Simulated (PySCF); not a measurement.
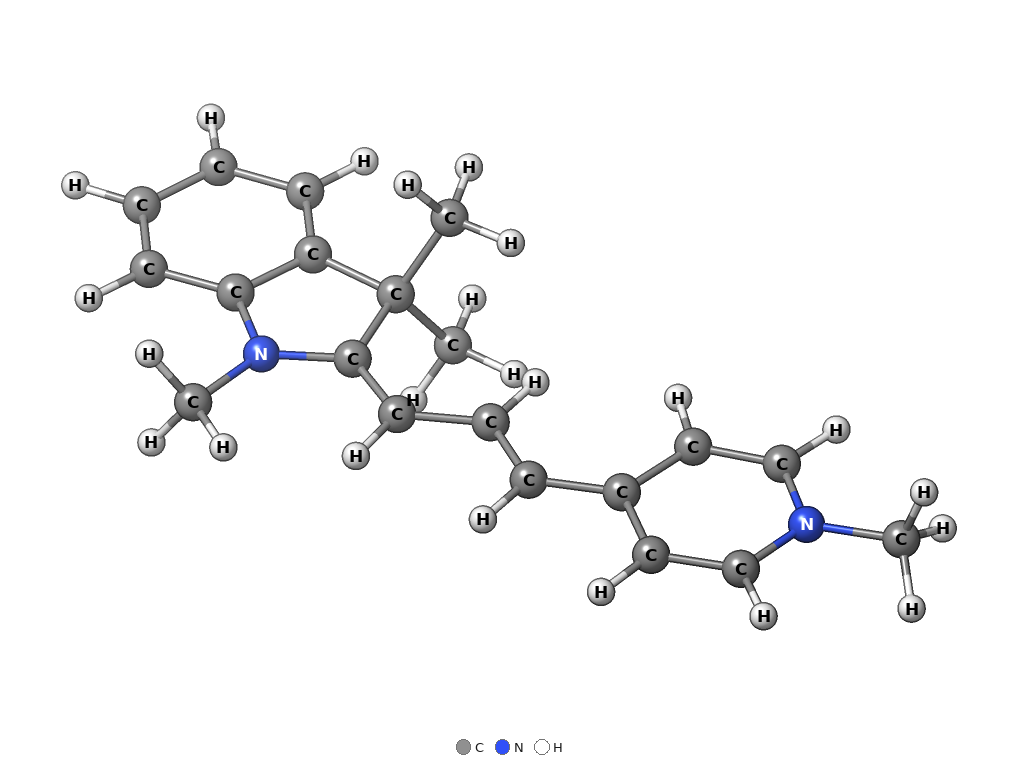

State: charge +1, singlet. The computed structure is the end point of a GFN2-xTB optimisation. No frequency run is at hand to confirm it as a minimum. Level of theory: CAM-B3LYP/6-31G*, gas phase (PySCF 2.14.0). Excitations: vertical, Tamm–Dancoff approximation.

Q: Give the lowest vertical singlet excitation at this level.

A: 3.14 eV.

Q: What is the mean static polarisability?

A: 317.6 bohr³.

Q: What is the HOMO–LUMO gap?

A: 4.73 eV.

Q: What is the HOMO energy (Kohn–Sham orbital)?

A: −8.93 eV.

Run time: the PySCF run behind this (45 atoms in its input) needed 83 s of wall time on 2 threads of Arm Neoverse N1, with a peak memory of 1.2 GiB. The host was shared with other jobs, which can slow a run.
